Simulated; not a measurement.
# BH3O: molecular dynamics (part 2 of 3)

The same run, continued: BH3O; RKS BLYP-D4/def2-SVP. One setting was made poor on purpose. It belongs to a series of runs on one base structure; here: dynamics from the start.

Geometry of the input (Å):
```
B  -0.0442  -0.0668  -0.0746
H  0.1322  -0.1334  1.1297
O  0.9465  -0.3789  -0.9493
H  1.7763  -0.6504  -0.5119
H  -1.0993  0.2775  -0.5638
```

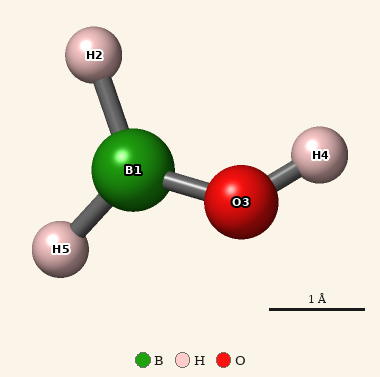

Figure 1. The geometry at step 165 of the log (ball-and-stick view, seen at a tilt; atoms are numbered from 1 in the order of the input).

### Log, continued
```
md step   106: t =    53.00 fs  T =   368.9 K  F+E_penalty+E_count = -2769.60733394 eV  E_kin = 0.143039 eV  conserved = -2769.85855172 eV  (27 SCF iters, 3 dispersion substeps)
md step   107: t =    53.50 fs  T =   386.8 K  F+E_penalty+E_count = -2769.62581401 eV  E_kin = 0.149987 eV  conserved = -2769.85847284 eV  (26 SCF iters, 3 dispersion substeps)
md step   108: t =    54.00 fs  T =   428.7 K  F+E_penalty+E_count = -2769.65265383 eV  E_kin = 0.166258 eV  conserved = -2769.85844351 eV  (27 SCF iters, 3 dispersion substeps)
md step   109: t =    54.50 fs  T =   493.0 K  F+E_penalty+E_count = -2769.68827551 eV  E_kin = 0.191172 eV  conserved = -2769.85850873 eV  (25 SCF iters, 3 dispersion substeps)
md step   110: t =    55.00 fs  T =   572.7 K  F+E_penalty+E_count = -2769.73160784 eV  E_kin = 0.222085 eV  conserved = -2769.85868661 eV  (25 SCF iters, 3 dispersion substeps)
md step   111: t =    55.50 fs  T =   654.8 K  F+E_penalty+E_count = -2769.77982383 eV  E_kin = 0.253928 eV  conserved = -2769.85895240 eV  (22 SCF iters, 3 dispersion substeps)
md step   112: t =    56.00 fs  T =   721.8 K  F+E_penalty+E_count = -2769.82878360 eV  E_kin = 0.279909 eV  conserved = -2769.85924913 eV  (26 SCF iters, 3 dispersion substeps)
md step   113: t =    56.50 fs  T =   757.1 K  F+E_penalty+E_count = -2769.87410192 eV  E_kin = 0.293592 eV  conserved = -2769.85951590 eV  (26 SCF iters, 3 dispersion substeps)
md step   114: t =    57.00 fs  T =   751.6 K  F+E_penalty+E_count = -2769.91236656 eV  E_kin = 0.291451 eV  conserved = -2769.85971188 eV  (26 SCF iters, 3 dispersion substeps)
md step   115: t =    57.50 fs  T =   707.4 K  F+E_penalty+E_count = -2769.94194621 eV  E_kin = 0.274308 eV  conserved = -2769.85982336 eV  (26 SCF iters, 3 dispersion substeps)
md step   116: t =    58.00 fs  T =   636.1 K  F+E_penalty+E_count = -2769.96310066 eV  E_kin = 0.246664 eV  conserved = -2769.85985883 eV  (26 SCF iters, 3 dispersion substeps)
md step   117: t =    58.50 fs  T =   553.2 K  F+E_penalty+E_count = -2769.97749011 eV  E_kin = 0.214517 eV  conserved = -2769.85984157 eV  (26 SCF iters, 3 dispersion substeps)
md step   118: t =    59.00 fs  T =   472.4 K  F+E_penalty+E_count = -2769.98740317 eV  E_kin = 0.183184 eV  conserved = -2769.85980255 eV  (26 SCF iters, 3 dispersion substeps)
md step   119: t =    59.50 fs  T =   402.6 K  F+E_penalty+E_count = -2769.99502024 eV  E_kin = 0.156121 eV  conserved = -2769.85977256 eV  (26 SCF iters, 3 dispersion substeps)
md step   120: t =    60.00 fs  T =   347.6 K  F+E_penalty+E_count = -2770.00190738 eV  E_kin = 0.134793 eV  conserved = -2769.85977359 eV  (26 SCF iters, 3 dispersion substeps)
md step   121: t =    60.50 fs  T =   307.3 K  F+E_penalty+E_count = -2770.00880885 eV  E_kin = 0.119147 eV  conserved = -2769.85981244 eV  (25 SCF iters, 3 dispersion substeps)
md step   122: t =    61.00 fs  T =   279.1 K  F+E_penalty+E_count = -2770.01571477 eV  E_kin = 0.108243 eV  conserved = -2769.85988003 eV  (25 SCF iters, 3 dispersion substeps)
md step   123: t =    61.50 fs  T =   260.0 K  F+E_penalty+E_count = -2770.02211888 eV  E_kin = 0.100808 eV  conserved = -2769.85995701 eV  (24 SCF iters, 3 dispersion substeps)
md step   124: t =    62.00 fs  T =   246.7 K  F+E_penalty+E_count = -2770.02734583 eV  E_kin = 0.095646 eV  conserved = -2769.86002323 eV  (25 SCF iters, 3 dispersion substeps)
md step   125: t =    62.50 fs  T =   236.9 K  F+E_penalty+E_count = -2770.03082586 eV  E_kin = 0.091863 eV  conserved = -2769.86006619 eV  (25 SCF iters, 3 dispersion substeps)
md step   126: t =    63.00 fs  T =   229.3 K  F+E_penalty+E_count = -2770.03223283 eV  E_kin = 0.088925 eV  conserved = -2769.86008433 eV  (25 SCF iters, 3 dispersion substeps)
md step   127: t =    63.50 fs  T =   223.3 K  F+E_penalty+E_count = -2770.03147163 eV  E_kin = 0.086596 eV  conserved = -2769.86008395 eV  (24 SCF iters, 3 dispersion substeps)
md step   128: t =    64.00 fs  T =   218.7 K  F+E_penalty+E_count = -2770.02857212 eV  E_kin = 0.084805 eV  conserved = -2769.86007248 eV  (25 SCF iters, 3 dispersion substeps)
md step   129: t =    64.50 fs  T =   215.4 K  F+E_penalty+E_count = -2770.02358325 eV  E_kin = 0.083536 eV  conserved = -2769.86005242 eV  (24 SCF iters, 3 dispersion substeps)
md step   130: t =    65.00 fs  T =   213.5 K  F+E_penalty+E_count = -2770.01654330 eV  E_kin = 0.082809 eV  conserved = -2769.86001960 eV  (25 SCF iters, 3 dispersion substeps)
md step   131: t =    65.50 fs  T =   213.4 K  F+E_penalty+E_count = -2770.00754571 eV  E_kin = 0.082742 eV  conserved = -2769.85996735 eV  (25 SCF iters, 3 dispersion substeps)
md step   132: t =    66.00 fs  T =   215.8 K  F+E_penalty+E_count = -2769.99685584 eV  E_kin = 0.083699 eV  conserved = -2769.85989176 eV  (24 SCF iters, 3 dispersion substeps)
md step   133: t =    66.50 fs  T =   223.0 K  F+E_penalty+E_count = -2769.98500873 eV  E_kin = 0.086457 eV  conserved = -2769.85979642 eV  (24 SCF iters, 3 dispersion substeps)
md step   134: t =    67.00 fs  T =   238.2 K  F+E_penalty+E_count = -2769.97282381 eV  E_kin = 0.092362 eV  conserved = -2769.85969339 eV  (25 SCF iters, 3 dispersion substeps)
md step   135: t =    67.50 fs  T =   266.8 K  F+E_penalty+E_count = -2769.96130533 eV  E_kin = 0.103451 eV  conserved = -2769.85960082 eV  (25 SCF iters, 3 dispersion substeps)
md step   136: t =    68.00 fs  T =   315.8 K  F+E_penalty+E_count = -2769.95142423 eV  E_kin = 0.122477 eV  conserved = -2769.85953864 eV  (25 SCF iters, 3 dispersion substeps)
md step   137: t =    68.50 fs  T =   393.8 K  F+E_penalty+E_count = -2769.94379168 eV  E_kin = 0.152710 eV  conserved = -2769.85952336 eV  (25 SCF iters, 3 dispersion substeps)
md step   138: t =    69.00 fs  T =   508.5 K  F+E_penalty+E_count = -2769.93824626 eV  E_kin = 0.197191 eV  conserved = -2769.85956250 eV  (24 SCF iters, 3 dispersion substeps)
md step   139: t =    69.50 fs  T =   662.6 K  F+E_penalty+E_count = -2769.93342136 eV  E_kin = 0.256949 eV  conserved = -2769.85964839 eV  (25 SCF iters, 3 dispersion substeps)
md step   140: t =    70.00 fs  T =   845.7 K  F+E_penalty+E_count = -2769.92648026 eV  E_kin = 0.327947 eV  conserved = -2769.85975247 eV  (24 SCF iters, 3 dispersion substeps)
md step   141: t =    70.50 fs  T =  1026.3 K  F+E_penalty+E_count = -2769.91338808 eV  E_kin = 0.397997 eV  conserved = -2769.85982267 eV  (24 SCF iters, 3 dispersion substeps)
md step   142: t =    71.00 fs  T =  1154.1 K  F+E_penalty+E_count = -2769.89014048 eV  E_kin = 0.447544 eV  conserved = -2769.85979417 eV  (23 SCF iters, 3 dispersion substeps)
md step   143: t =    71.50 fs  T =  1181.5 K  F+E_penalty+E_count = -2769.85486622 eV  E_kin = 0.458177 eV  conserved = -2769.85961833 eV  (24 SCF iters, 3 dispersion substeps)
md step   144: t =    72.00 fs  T =  1096.0 K  F+E_penalty+E_count = -2769.80965554 eV  E_kin = 0.425026 eV  conserved = -2769.85930083 eV  (24 SCF iters, 3 dispersion substeps)
md step   145: t =    72.50 fs  T =   930.9 K  F+E_penalty+E_count = -2769.76047641 eV  E_kin = 0.360966 eV  conserved = -2769.85891963 eV  (25 SCF iters, 3 dispersion substeps)
md step   146: t =    73.00 fs  T =   741.6 K  F+E_penalty+E_count = -2769.71482438 eV  E_kin = 0.287564 eV  conserved = -2769.85859631 eV  (25 SCF iters, 3 dispersion substeps)
md step   147: t =    73.50 fs  T =   573.9 K  F+E_penalty+E_count = -2769.67866694 eV  E_kin = 0.222528 eV  conserved = -2769.85843481 eV  (24 SCF iters, 3 dispersion substeps)
md step   148: t =    74.00 fs  T =   448.8 K  F+E_penalty+E_count = -2769.65456306 eV  E_kin = 0.174034 eV  conserved = -2769.85846972 eV  (24 SCF iters, 3 dispersion substeps)
md step   149: t =    74.50 fs  T =   366.8 K  F+E_penalty+E_count = -2769.64159584 eV  E_kin = 0.142238 eV  conserved = -2769.85865833 eV  (22 SCF iters, 3 dispersion substeps)
md step   150: t =    75.00 fs  T =   317.7 K  F+E_penalty+E_count = -2769.63656534 eV  E_kin = 0.123205 eV  conserved = -2769.85891371 eV  (25 SCF iters, 3 dispersion substeps)
md step   151: t =    75.50 fs  T =   289.1 K  F+E_penalty+E_count = -2769.63553548 eV  E_kin = 0.112105 eV  conserved = -2769.85914975 eV  (25 SCF iters, 3 dispersion substeps)
md step   152: t =    76.00 fs  T =   270.6 K  F+E_penalty+E_count = -2769.63506676 eV  E_kin = 0.104934 eV  conserved = -2769.85931120 eV  (25 SCF iters, 3 dispersion substeps)
md step   153: t =    76.50 fs  T =   255.6 K  F+E_penalty+E_count = -2769.63286566 eV  E_kin = 0.099106 eV  conserved = -2769.85938024 eV  (26 SCF iters, 3 dispersion substeps)
md step   154: t =    77.00 fs  T =   240.9 K  F+E_penalty+E_count = -2769.62789901 eV  E_kin = 0.093403 eV  conserved = -2769.85936644 eV  (25 SCF iters, 3 dispersion substeps)
md step   155: t =    77.50 fs  T =   226.0 K  F+E_penalty+E_count = -2769.62018021 eV  E_kin = 0.087651 eV  conserved = -2769.85929138 eV  (26 SCF iters, 3 dispersion substeps)
md step   156: t =    78.00 fs  T =   212.5 K  F+E_penalty+E_count = -2769.61045159 eV  E_kin = 0.082394 eV  conserved = -2769.85917688 eV  (26 SCF iters, 3 dispersion substeps)
md step   157: t =    78.50 fs  T =   202.9 K  F+E_penalty+E_count = -2769.59991829 eV  E_kin = 0.078692 eV  conserved = -2769.85903878 eV  (25 SCF iters, 3 dispersion substeps)
md step   158: t =    79.00 fs  T =   201.5 K  F+E_penalty+E_count = -2769.59009972 eV  E_kin = 0.078124 eV  conserved = -2769.85888789 eV  (25 SCF iters, 3 dispersion substeps)
md step   159: t =    79.50 fs  T =   213.9 K  F+E_penalty+E_count = -2769.58277901 eV  E_kin = 0.082965 eV  conserved = -2769.85873463 eV  (26 SCF iters, 3 dispersion substeps)
md step   160: t =    80.00 fs  T =   248.8 K  F+E_penalty+E_count = -2769.57997337 eV  E_kin = 0.096496 eV  conserved = -2769.85859481 eV  (26 SCF iters, 3 dispersion substeps)
md step   161: t =    80.50 fs  T =   317.9 K  F+E_penalty+E_count = -2769.58381550 eV  E_kin = 0.123259 eV  conserved = -2769.85849256 eV  (26 SCF iters, 3 dispersion substeps)
md step   162: t =    81.00 fs  T =   435.4 K  F+E_penalty+E_count = -2769.59623482 eV  E_kin = 0.168843 eV  conserved = -2769.85845687 eV  (26 SCF iters, 3 dispersion substeps)
md step   163: t =    81.50 fs  T =   614.6 K  F+E_penalty+E_count = -2769.61837141 eV  E_kin = 0.238345 eV  conserved = -2769.85851103 eV  (25 SCF iters, 3 dispersion substeps)
md step   164: t =    82.00 fs  T =   856.7 K  F+E_penalty+E_count = -2769.64977177 eV  E_kin = 0.332206 eV  conserved = -2769.85865931 eV  (25 SCF iters, 3 dispersion substeps)
md step   165: t =    82.50 fs  T =  1132.7 K  F+E_penalty+E_count = -2769.68764530 eV  E_kin = 0.439240 eV  conserved = -2769.85887866 eV  (26 SCF iters, 3 dispersion substeps)
md step   166: t =    83.00 fs  T =  1371.3 K  F+E_penalty+E_count = -2769.72679425 eV  E_kin = 0.531764 eV  conserved = -2769.85912200 eV  (26 SCF iters, 3 dispersion substeps)
md step   167: t =    83.50 fs  T =  1480.5 K  F+E_penalty+E_count = -2769.76094095 eV  E_kin = 0.574113 eV  conserved = -2769.85933125 eV  (22 SCF iters, 3 dispersion substeps)
md step   168: t =    84.00 fs  T =  1410.6 K  F+E_penalty+E_count = -2769.78536446 eV  E_kin = 0.547016 eV  conserved = -2769.85945664 eV  (26 SCF iters, 3 dispersion substeps)
md step   169: t =    84.50 fs  T =  1197.5 K  F+E_penalty+E_count = -2769.79917080 eV  E_kin = 0.464358 eV  conserved = -2769.85947765 eV  (25 SCF iters, 3 dispersion substeps)
md step   170: t =    85.00 fs  T =   930.0 K  F+E_penalty+E_count = -2769.80529304 eV  E_kin = 0.360628 eV  conserved = -2769.85941499 eV  (27 SCF iters, 3 dispersion substeps)
md step   171: t =    85.50 fs  T =   685.2 K  F+E_penalty+E_count = -2769.80841574 eV  E_kin = 0.265710 eV  conserved = -2769.85932124 eV  (27 SCF iters, 3 dispersion substeps)
md step   172: t =    86.00 fs  T =   498.6 K  F+E_penalty+E_count = -2769.81268809 eV  E_kin = 0.193364 eV  conserved = -2769.85925455 eV  (26 SCF iters, 3 dispersion substeps)
md step   173: t =    86.50 fs  T =   372.9 K  F+E_penalty+E_count = -2769.82051486 eV  E_kin = 0.144604 eV  conserved = -2769.85925352 eV  (26 SCF iters, 3 dispersion substeps)
md step   174: t =    87.00 fs  T =   295.8 K  F+E_penalty+E_count = -2769.83245566 eV  E_kin = 0.114719 eV  conserved = -2769.85932546 eV  (26 SCF iters, 3 dispersion substeps)
md step   175: t =    87.50 fs  T =   252.5 K  F+E_penalty+E_count = -2769.84773966 eV  E_kin = 0.097932 eV  conserved = -2769.85945044 eV  (27 SCF iters, 3 dispersion substeps)
md step   176: t =    88.00 fs  T =   230.5 K  F+E_penalty+E_count = -2769.86496034 eV  E_kin = 0.089377 eV  conserved = -2769.85959441 eV  (26 SCF iters, 3 dispersion substeps)
md step   177: t =    88.50 fs  T =   220.8 K  F+E_penalty+E_count = -2769.88268916 eV  E_kin = 0.085618 eV  conserved = -2769.85972537 eV  (26 SCF iters, 3 dispersion substeps)
md step   178: t =    89.00 fs  T =   218.1 K  F+E_penalty+E_count = -2769.89986748 eV  E_kin = 0.084556 eV  conserved = -2769.85982547 eV  (26 SCF iters, 3 dispersion substeps)
md step   179: t =    89.50 fs  T =   219.5 K  F+E_penalty+E_count = -2769.91592890 eV  E_kin = 0.085114 eV  conserved = -2769.85989421 eV  (24 SCF iters, 3 dispersion substeps)
md step   180: t =    90.00 fs  T =   224.0 K  F+E_penalty+E_count = -2769.93069518 eV  E_kin = 0.086865 eV  conserved = -2769.85994282 eV  (26 SCF iters, 3 dispersion substeps)
md step   181: t =    90.50 fs  T =   231.3 K  F+E_penalty+E_count = -2769.94416150 eV  E_kin = 0.089681 eV  conserved = -2769.85998393 eV  (25 SCF iters, 3 dispersion substeps)
md step   182: t =    91.00 fs  T =   241.1 K  F+E_penalty+E_count = -2769.95630960 eV  E_kin = 0.093511 eV  conserved = -2769.86002288 eV  (25 SCF iters, 3 dispersion substeps)
md step   183: t =    91.50 fs  T =   253.5 K  F+E_penalty+E_count = -2769.96704284 eV  E_kin = 0.098295 eV  conserved = -2769.86005579 eV  (26 SCF iters, 3 dispersion substeps)
md step   184: t =    92.00 fs  T =   268.2 K  F+E_penalty+E_count = -2769.97625030 eV  E_kin = 0.104008 eV  conserved = -2769.86007393 eV  (22 SCF iters, 3 dispersion substeps)
md step   185: t =    92.50 fs  T =   285.6 K  F+E_penalty+E_count = -2769.98393211 eV  E_kin = 0.110758 eV  conserved = -2769.86007133 eV  (25 SCF iters, 3 dispersion substeps)
md step   186: t =    93.00 fs  T =   306.5 K  F+E_penalty+E_count = -2769.99029068 eV  E_kin = 0.118865 eV  conserved = -2769.86004912 eV  (25 SCF iters, 3 dispersion substeps)
md step   187: t =    93.50 fs  T =   332.3 K  F+E_penalty+E_count = -2769.99572471 eV  E_kin = 0.128845 eV  conserved = -2769.86001640 eV  (25 SCF iters, 3 dispersion substeps)
md step   188: t =    94.00 fs  T =   364.4 K  F+E_penalty+E_count = -2770.00071258 eV  E_kin = 0.141289 eV  conserved = -2769.85998682 eV  (25 SCF iters, 3 dispersion substeps)
md step   189: t =    94.50 fs  T =   403.9 K  F+E_penalty+E_count = -2770.00562085 eV  E_kin = 0.156629 eV  conserved = -2769.85997387 eV  (25 SCF iters, 3 dispersion substeps)
md step   190: t =    95.00 fs  T =   450.9 K  F+E_penalty+E_count = -2770.01049654 eV  E_kin = 0.174837 eV  conserved = -2769.85998580 eV  (24 SCF iters, 3 dispersion substeps)
md step   191: t =    95.50 fs  T =   503.1 K  F+E_penalty+E_count = -2770.01491233 eV  E_kin = 0.195105 eV  conserved = -2769.86002296 eV  (24 SCF iters, 3 dispersion substeps)
md step   192: t =    96.00 fs  T =   556.1 K  F+E_penalty+E_count = -2770.01792843 eV  E_kin = 0.215642 eV  conserved = -2769.86007591 eV  (24 SCF iters, 3 dispersion substeps)
md step   193: t =    96.50 fs  T =   602.8 K  F+E_penalty+E_count = -2770.01822584 eV  E_kin = 0.233740 eV  conserved = -2769.86012685 eV  (23 SCF iters, 3 dispersion substeps)
md step   194: t =    97.00 fs  T =   635.1 K  F+E_penalty+E_count = -2770.01442487 eV  E_kin = 0.246298 eV  conserved = -2769.86015369 eV  (23 SCF iters, 3 dispersion substeps)
md step   195: t =    97.50 fs  T =   646.6 K  F+E_penalty+E_count = -2770.00552816 eV  E_kin = 0.250729 eV  conserved = -2769.86013692 eV  (23 SCF iters, 3 dispersion substeps)
md step   196: t =    98.00 fs  T =   634.2 K  F+E_penalty+E_count = -2769.99133502 eV  E_kin = 0.245942 eV  conserved = -2769.86006887 eV  (24 SCF iters, 3 dispersion substeps)
md step   197: t =    98.50 fs  T =   600.4 K  F+E_penalty+E_count = -2769.97262578 eV  E_kin = 0.232837 eV  conserved = -2769.85995927 eV  (25 SCF iters, 3 dispersion substeps)
md step   198: t =    99.00 fs  T =   551.8 K  F+E_penalty+E_count = -2769.95099020 eV  E_kin = 0.213992 eV  conserved = -2769.85983370 eV  (25 SCF iters, 3 dispersion substeps)
md step   199: t =    99.50 fs  T =   497.0 K  F+E_penalty+E_count = -2769.92835123 eV  E_kin = 0.192719 eV  conserved = -2769.85972342 eV  (24 SCF iters, 3 dispersion substeps)
md step   200: t =   100.00 fs  T =   443.6 K  F+E_penalty+E_count = -2769.90640292 eV  E_kin = 0.172009 eV  conserved = -2769.85965171 eV  (25 SCF iters, 3 dispersion substeps)
md step   201: t =   100.50 fs  T =   396.8 K  F+E_penalty+E_count = -2769.88621127 eV  E_kin = 0.153880 eV  conserved = -2769.85962495 eV  (24 SCF iters, 3 dispersion substeps)
md step   202: t =   101.00 fs  T =   359.1 K  F+E_penalty+E_count = -2769.86810913 eV  E_kin = 0.139256 eV  conserved = -2769.85963287 eV  (25 SCF iters, 3 dispersion substeps)
md step   203: t =   101.50 fs  T =   330.7 K  F+E_penalty+E_count = -2769.85185356 eV  E_kin = 0.128231 eV  conserved = -2769.85965557 eV  (24 SCF iters, 3 dispersion substeps)
md step   204: t =   102.00 fs  T =   310.7 K  F+E_penalty+E_count = -2769.83691613 eV  E_kin = 0.120485 eV  conserved = -2769.85967296 eV  (26 SCF iters, 3 dispersion substeps)
md step   205: t =   102.50 fs  T =   298.2 K  F+E_penalty+E_count = -2769.82276883 eV  E_kin = 0.115655 eV  conserved = -2769.85967072 eV  (26 SCF iters, 3 dispersion substeps)
md step   206: t =   103.00 fs  T =   293.0 K  F+E_penalty+E_count = -2769.80908410 eV  E_kin = 0.113603 eV  conserved = -2769.85964278 eV  (27 SCF iters, 3 dispersion substeps)
md step   207: t =   103.50 fs  T =   295.4 K  F+E_penalty+E_count = -2769.79582290 eV  E_kin = 0.114556 eV  conserved = -2769.85959086 eV  (26 SCF iters, 3 dispersion substeps)
md step   208: t =   104.00 fs  T =   307.3 K  F+E_penalty+E_count = -2769.78322110 eV  E_kin = 0.119173 eV  conserved = -2769.85952255 eV  (27 SCF iters, 3 dispersion substeps)
md step   209: t =   104.50 fs  T =   331.4 K  F+E_penalty+E_count = -2769.77169559 eV  E_kin = 0.128527 eV  conserved = -2769.85944892 eV  (27 SCF iters, 3 dispersion substeps)
md step   210: t =   105.00 fs  T =   371.3 K  F+E_penalty+E_count = -2769.76169233 eV  E_kin = 0.143998 eV  conserved = -2769.85938139 eV  (26 SCF iters, 3 dispersion substeps)
md step   211: t =   105.50 fs  T =   430.7 K  F+E_penalty+E_count = -2769.75350393 eV  E_kin = 0.167031 eV  conserved = -2769.85932839 eV  (27 SCF iters, 3 dispersion substeps)
md step   212: t =   106.00 fs  T =   512.3 K  F+E_penalty+E_count = -2769.74710010 eV  E_kin = 0.198656 eV  conserved = -2769.85929090 eV  (27 SCF iters, 3 dispersion substeps)
md step   213: t =   106.50 fs  T =   615.6 K  F+E_penalty+E_count = -2769.74204292 eV  E_kin = 0.238714 eV  conserved = -2769.85926070 eV  (26 SCF iters, 3 dispersion substeps)
md step   214: t =   107.00 fs  T =   734.6 K  F+E_penalty+E_count = -2769.73756053 eV  E_kin = 0.284862 eV  conserved = -2769.85922434 eV  (27 SCF iters, 3 dispersion substeps)
md step   215: t =   107.50 fs  T =   855.5 K  F+E_penalty+E_count = -2769.73278656 eV  E_kin = 0.331739 eV  conserved = -2769.85917526 eV  (26 SCF iters, 3 dispersion substeps)
md step   216: t =   108.00 fs  T =   957.0 K  F+E_penalty+E_count = -2769.72702389 eV  E_kin = 0.371107 eV  conserved = -2769.85912665 eV  (25 SCF iters, 3 dispersion substeps)
md step   217: t =   108.50 fs  T =  1015.4 K  F+E_penalty+E_count = -2769.71980658 eV  E_kin = 0.393766 eV  conserved = -2769.85910692 eV  (25 SCF iters, 3 dispersion substeps)
md step   218: t =   109.00 fs  T =  1013.7 K  F+E_penalty+E_count = -2769.71073618 eV  E_kin = 0.393109 eV  conserved = -2769.85913201 eV  (26 SCF iters, 3 dispersion substeps)
md step   219: t =   109.50 fs  T =   950.1 K  F+E_penalty+E_count = -2769.69942241 eV  E_kin = 0.368425 eV  conserved = -2769.85918174 eV  (26 SCF iters, 3 dispersion substeps)
md step   220: t =   110.00 fs  T =   839.4 K  F+E_penalty+E_count = -2769.68580729 eV  E_kin = 0.325487 eV  conserved = -2769.85921379 eV  (27 SCF iters, 3 dispersion substeps)
md step   221: t =   110.50 fs  T =   706.1 K  F+E_penalty+E_count = -2769.67061246 eV  E_kin = 0.273823 eV  conserved = -2769.85919940 eV  (27 SCF iters, 3 dispersion substeps)
md step   222: t =   111.00 fs  T =   574.5 K  F+E_penalty+E_count = -2769.65540930 eV  E_kin = 0.222784 eV  conserved = -2769.85914146 eV  (24 SCF iters, 3 dispersion substeps)
md step   223: t =   111.50 fs  T =   461.4 K  F+E_penalty+E_count = -2769.64220418 eV  E_kin = 0.178918 eV  conserved = -2769.85906561 eV  (26 SCF iters, 3 dispersion substeps)
```

The BLYP-D4/def2-SVP dynamics run behind this (5 atoms in its input) took 2.6 min on one thread of AMD EPYC 7R43 (Zen 3), with a peak memory of 0.1 GiB. The command was `dft run input.yaml --threads 1 --pin off --max-ram 2048MiB --backend cpu --events-out ev --progress --plain --runs-dir out`. The host was shared, and the program was a development build.
